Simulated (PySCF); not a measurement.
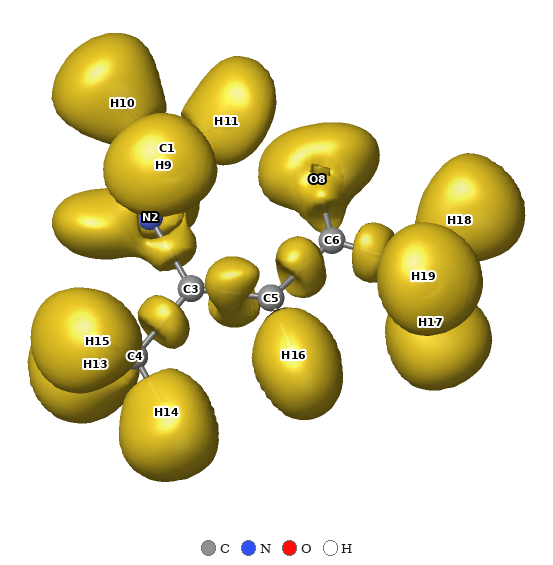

Figure 1: C6H11NO. Isosurface of the electron localisation function at 0.75 (yellow), seen across its widest extent. Core shells and regions of very low density are left out.

Geometry: GFN2-xTB.

All numbers below come from BP86/pcSseg-1, SCF density, in a acetone solvent model, non-relativistic in PySCF.

The calculation's input:

```
{"job": {"kind": "nmr", "xc": "BP86", "basis": "pcSseg-1", "solvent": "acetone", "pop": false}, "charge": 0, "multiplicity": 1}
C     -1.551222     1.600527     0.284087
N     -1.660737     0.324202    -0.409281
C     -0.755645    -0.685989     0.001398
C     -1.466860    -1.927198     0.442180
C      0.585577    -0.589524     0.056801
C      1.398178     0.479772    -0.520441
C      2.879113     0.344458    -0.246549
O      0.953844     1.379154    -1.207760
H     -1.529834     1.410623     1.356672
H     -2.444951     2.178011     0.049117
H     -0.671706     2.190364     0.008792
H     -1.595991     0.476923    -1.411082
H     -2.128445    -2.260081    -0.355361
H     -0.776416    -2.723980     0.701931
H     -2.094478    -1.695042     1.301380
H      1.141332    -1.413797     0.482500
H      3.247264    -0.583919    -0.679148
H      3.416571     1.182481    -0.682167
H      3.054406     0.313018     0.826933
```

Launched as:

```sh
OMP_NUM_THREADS=1 python ens_run.py task.json out
```

Question: What do the ELF domains correspond to?

Answer: At this value the surface marks out four regions between bonded C–C atoms (shared pairs), ten regions around hydrogen nuclei, one region on O in which the atom's valence shell and bonds are merged and one joined region spread over several atoms (H, N), in which their bonds and any lone pairs are merged.

Values along some short contacts:
C–O (1.22 Å): the ELF peaks at about 0.85 between the atoms: a multiple bond. C–C (1.35 Å): the ELF peaks at about 0.95 between the atoms (a covalent bond).

The BP86/pcSseg-1 NMR shielding run behind this (19 atoms in its input) took 25 s of wall time on one thread of Arm Neoverse V2, with a peak memory of 0.8 GiB. The host was shared, so the time is rough.
